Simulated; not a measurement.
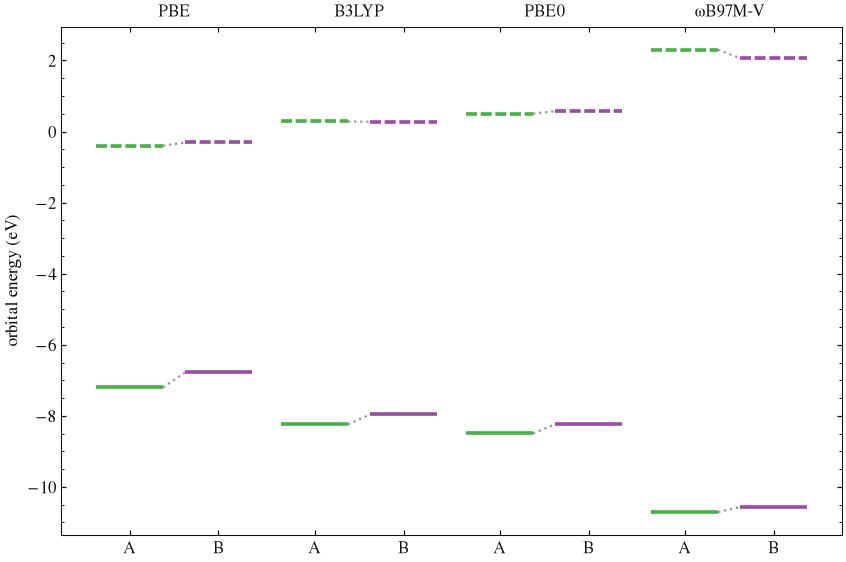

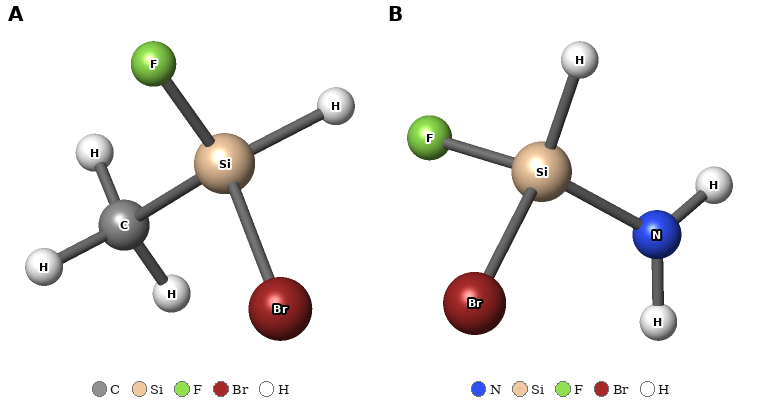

One change: A, CH₄BrFSi (SMILES C[Si@@H](F)Br), becomes B, SiNH₃BrF (SMILES N[Si@@H](F)Br). CH₃ on Si is replaced by NH₂. HOMO (solid) and LUMO (dashed) computed in def2-TZVPP at PBE0-D4/def2-TZVP geometries, both minima by their frequencies, gas phase. Empty levels above zero depend strongly on the basis.

What does the change do to HOMO and LUMO?

PBE: the HOMO rises by 0.42 eV, the LUMO rises by 0.09 eV, and the separation goes from 6.80 to 6.47 eV. B3LYP: the HOMO rises by 0.28 eV, the LUMO hardly moves, and the separation goes from 8.52 to 8.23 eV. PBE0: the HOMO rises by 0.26 eV, the LUMO rises by 0.07 eV, and the separation goes from 9.00 to 8.81 eV. ωB97M-V: the HOMO rises by 0.15 eV, the LUMO falls by 0.24 eV, and the separation goes from 13.01 to 12.62 eV.

Do the functionals agree on the effect?

Not on every direction; the HOMO shift lies between 0.15 and 0.42 eV and the LUMO shift between −0.24 and 0.09 eV, while the separations themselves differ by up to 6.2 eV between functionals.
